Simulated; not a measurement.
C$_{4}$H$_{9}$N: several calculations on one system

Part 1: Relaxation

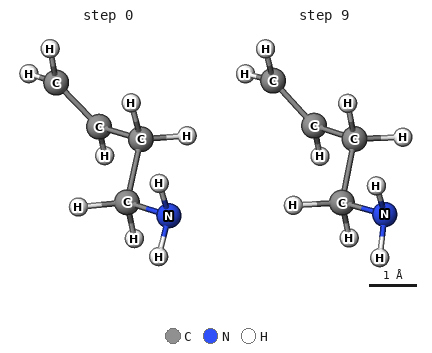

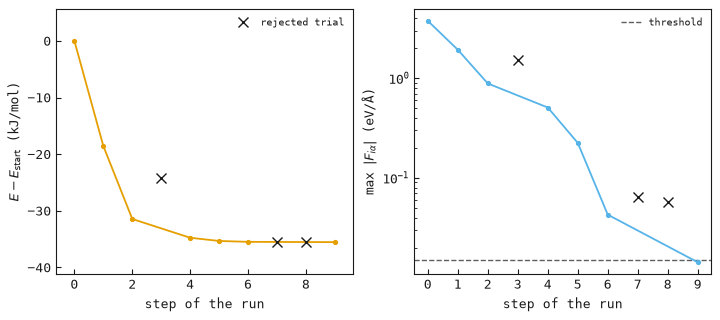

First and last geometry of a relaxation of C$_{4}$H$_{9}$N, with the history of the run. The picture is a ball-and-stick view, seen from a free direction.

The run was meant to prepare an end point of a later path (inversion) calculation, from a guessed geometry; whether the relaxed structure still is that end point isn't judged here.

Theory: RHF/6-31G*. Set-up: no spin polarisation; force threshold 0.015 eV/Å; at most 40 steps.

### Did the run converge, and what did it change?

It converged. The energy falls by 35.5 kJ/mol in 6 accepted moves (9 points after the start). Largest force component: 3.8 eV/Å at the start, 0.014 eV/Å at the end. The line search rejected the trial steps at points 3, 7, 8 of the run, counted from 0. An H atom moves most after the best rigid fit: 0.11 Å. Largest moves by element: H 0.11 Å, C 0.08 Å, N 0.04 Å. Among the contacts that change: C–H 1.135 → 1.087 Å, C–H 1.048 → 1.087 Å, C–H 1.107 → 1.076 Å, C–C 1.559 → 1.530 Å. Bond angles that change, for instance: C–N–H 104.3° → 110.6°, C–C–H 104.8° → 109.3°, C–C–H 105.1° → 109.5°.

Part 2: Relaxation

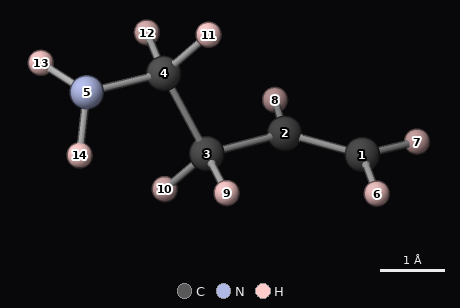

C₄H₉N, before the relaxation. The picture is a ball-and-stick view, seen at a tilt.

The run was meant to prepare an end point of a later path (inversion) calculation, from a guessed geometry; whether the relaxed structure still is that end point isn't judged here.

The calculation used an electronic-structure code, RHF/6-31G*.

Input file:
```yaml
crystal:
  periodic: [false, false, false]
  atoms:
    - { symbol: C, position_ang: [-0.7134, 1.7109, 1.5203] }
    - { symbol: C, position_ang: [-1.0566, 0.7782, 0.6369] }
    - { symbol: C, position_ang: [-0.183, 0.3562, -0.501] }
    - { symbol: C, position_ang: [0.3601, -1.0964, -0.339] }
    - { symbol: "N", position_ang: [1.1486, -1.5264, -1.4605] }
    - { symbol: H, position_ang: [0.1706, 2.3248, 1.4557] }
    - { symbol: H, position_ang: [-1.4337, 2.0264, 2.2992] }
    - { symbol: H, position_ang: [-1.9671, 0.2793, 0.718] }
    - { symbol: H, position_ang: [0.7384, 1.0192, -0.4935] }
    - { symbol: H, position_ang: [-0.6893, 0.4872, -1.4088] }
    - { symbol: H, position_ang: [0.8157, -1.2446, 0.6298] }
    - { symbol: H, position_ang: [-0.5733, -1.7538, -0.2938] }
    - { symbol: H, position_ang: [0.70237, -2.29435, -1.8586] }
    - { symbol: H, position_ang: [1.1192, -0.74646, -2.09833] }
basis:
  gaussian: { orbitals: "6-31G*" }
hamiltonian:
  xc: hf
relax:
  f_tol: 0.015
  max_steps: 40
```

Command:
```bash
dft run input.yaml --threads 1 --pin off --max-ram 2048MiB --backend cpu --events-out ev --progress --plain --runs-dir out
```

Q: Predict the outcome.

A: H14 moves most after the best rigid fit: 0.83 Å. By element the largest moves are H 0.83 Å, N 0.18 Å, C 0.16 Å. Near-neighbour distances that change, for instance: C3–H9 1.135 → 1.084 Å, C4–H12 1.143 → 1.093 Å, C3–H10 1.048 → 1.090 Å, C2–H8 1.041 → 1.080 Å. Among the angles between lasting bonds that change: N5–C4–H11 115.3° → 108.1°, C4–N5–H14 104.3° → 110.6°, N5–C4–H12 107.9° → 113.2°. Among other motions, groups turn about C4–N5 by about 60°. The energy falls by 0.540 eV in 16 accepted moves (22 points after the start). The largest force component goes from 3.5 to 0.0098 eV/Å. The line search rejected the trial steps at points 7, 11, 14, 16, 17, 19 of the run, counted from 0.

Step by step:

| step | E − E(0), eV | largest force component, eV/Å | note |
| --- | --- | --- | --- |
| 0 | 0.0000 | 3.5217 |  |
| 1 | -0.2171 | 2.1554 |  |
| 2 | -0.3571 | 1.3446 |  |
| 3 | -0.3672 | 0.4896 |  |
| 4 | -0.4206 | 0.4149 |  |
| 5 | -0.4413 | 0.2323 |  |
| 6 | -0.4910 | 0.2826 |  |
| 7 | -0.4548 | 1.4386 | rejected |
| 8 | -0.4949 | 0.9028 |  |
| 9 | -0.5265 | 0.3718 |  |
| 10 | -0.5329 | 0.3275 |  |
| 11 | -0.5092 | 0.9080 | rejected |
| 12 | -0.5375 | 0.1409 |  |
| 13 | -0.5376 | 0.2364 |  |
| 14 | -0.5374 | 0.1311 | rejected |
| 15 | -0.5394 | 0.1598 |  |
| 16 | -0.5318 | 0.5239 | rejected |
| 17 | -0.5393 | 0.1063 | rejected |
| 18 | -0.5401 | 0.0347 |  |
| 19 | -0.5400 | 0.1070 | rejected |
| 20 | -0.5402 | 0.0152 |  |
| 21 | -0.5403 | 0.0169 |  |
| 22 | -0.5403 | 0.0098 |  |

The structure at the end:

```xyz
14

C    -0.7528    1.7281    1.5898
C    -1.0429    0.8429    0.6563
C    -0.1308    0.4414   -0.4708
C     0.2399   -1.0417   -0.4257
N     1.0993   -1.3816   -1.5491
H     0.1895    2.2492    1.6046
H    -1.4483    1.9719    2.3734
H    -2.0038    0.3508    0.6863
H     0.7789    1.0311   -0.4524
H    -0.6230    0.6488   -1.4210
H     0.7877   -1.2406    0.4890
H    -0.6720   -1.6423   -0.3835
H     1.4207   -2.3276   -1.4772
H     0.5962   -1.3103   -2.4132
```

After the run, drawn alike:

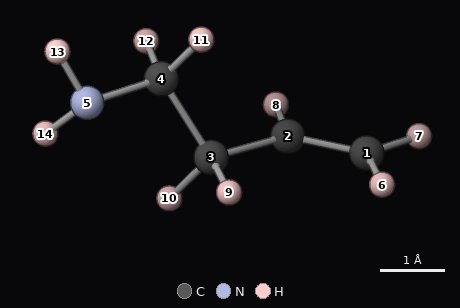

Part 3: Path

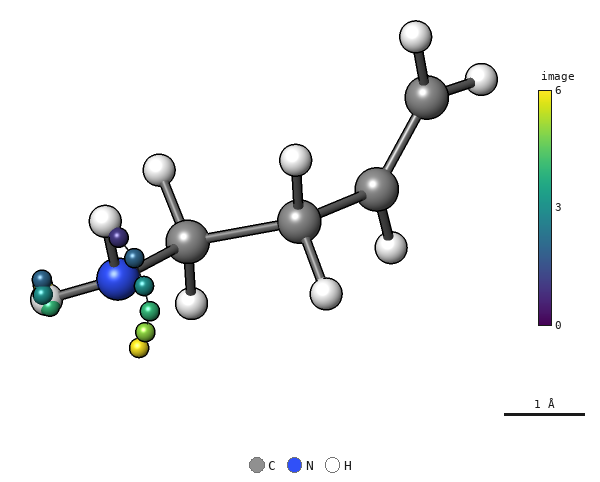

A search for the minimum-energy path of C₄H₉N by the nudged elastic band. Images are numbered from 0 (start) to 6 (end). The start is drawn whole; smaller spheres mark the moving atoms (H) in the later images, joined by lines and coloured by the number of the image. A ball-and-stick model, seen from a free direction.

These are results of an electronic-structure code, RHF/6-31G*, not measurements.

The input:
```yaml
crystal:
  periodic: [false, false, false]
  atoms:
    - { symbol: C, position_ang: [-0.772615, 1.760265, 1.515942] }
    - { symbol: C, position_ang: [-1.035045, 0.798089, 0.653245] }
    - { symbol: C, position_ang: [-0.127483, 0.355758, -0.46189] }
    - { symbol: C, position_ang: [0.32685, -1.096779, -0.308502] }
    - { symbol: "N", position_ang: [1.130595, -1.496051, -1.453332] }
    - { symbol: H, position_ang: [0.144095, 2.324226, 1.475721] }
    - { symbol: H, position_ang: [-1.466107, 2.026787, 2.293679] }
    - { symbol: H, position_ang: [-1.97162, 0.266664, 0.734715] }
    - { symbol: H, position_ang: [0.742921, 1.006045, -0.505348] }
    - { symbol: H, position_ang: [-0.639277, 0.446827, -1.416] }
    - { symbol: H, position_ang: [0.842156, -1.211593, 0.646858] }
    - { symbol: H, position_ang: [-0.544991, -1.742785, -0.27385] }
    - { symbol: H, position_ang: [1.357924, -2.470481, -1.407315] }
    - { symbol: H, position_ang: [1.999497, -0.996371, -1.464923] }
basis:
  gaussian: { orbitals: "6-31G*" }
hamiltonian:
  xc: hf
neb:
  order_check: false
  images: 5
  f_tol: 0.05
  max_iterations: 60
  initial_path: idpp
  final_atoms:
    - { symbol: C, position_ang: [-0.83987347, 1.74928929, 1.53623615] }
    - { symbol: C, position_ang: [-1.01883059, 0.81712607, 0.62074541] }
    - { symbol: C, position_ang: [0.00260504, 0.39920018, -0.40184933] }
    - { symbol: C, position_ang: [0.4104348, -1.06776851, -0.25827058] }
    - { symbol: "N", position_ang: [1.37726888, -1.42570683, -1.28457067] }
    - { symbol: H, position_ang: [0.08181291, 2.30119009, 1.61173943] }
    - { symbol: H, position_ang: [-1.61004227, 2.00256983, 2.24323644] }
    - { symbol: H, position_ang: [-1.96380727, 0.29541813, 0.58684787] }
    - { symbol: H, position_ang: [0.88950968, 1.01863834, -0.32873162] }
    - { symbol: H, position_ang: [-0.4075886, 0.5506898, -1.40029145] }
    - { symbol: H, position_ang: [0.87884583, -1.21052869, 0.70950753] }
    - { symbol: H, position_ang: [-0.48379412, -1.6957347, -0.27076511] }
    - { symbol: H, position_ang: [1.71801804, -2.35687544, -1.14250572] }
    - { symbol: H, position_ang: [0.95234114, -1.40690656, -2.19232835] }
```

Launched with:
```bash
dft run input.yaml --threads 1 --pin off --max-ram 2048MiB --backend cpu --events-out ev --progress --plain --runs-dir out
```

Question: What moves, how far, and at what cost in energy?

Answer: The motion is an umbrella inversion at the N atom. No bond forms or breaks between the ends. Among the angles between lasting bonds that change up to the highest image: H–N–H 106.8° → 117.4°, C–N–H 110.9° → 121.2°. The two ends have nearly the same energy, and the highest point, image 3, lies 0.283 eV above the start. The band converged in 6 iterations. The largest component of the band force went from 1.4 to 0.049 eV/Å. The climbing image converged on the top of the path. Its vibrational analysis gives 2 imaginary modes over 30i cm⁻¹, so it isn't confirmed as a transition state.

Cost: 75 s on 1 thread of Arm Neoverse V1 (shared host), peak memory 0.18 GiB.
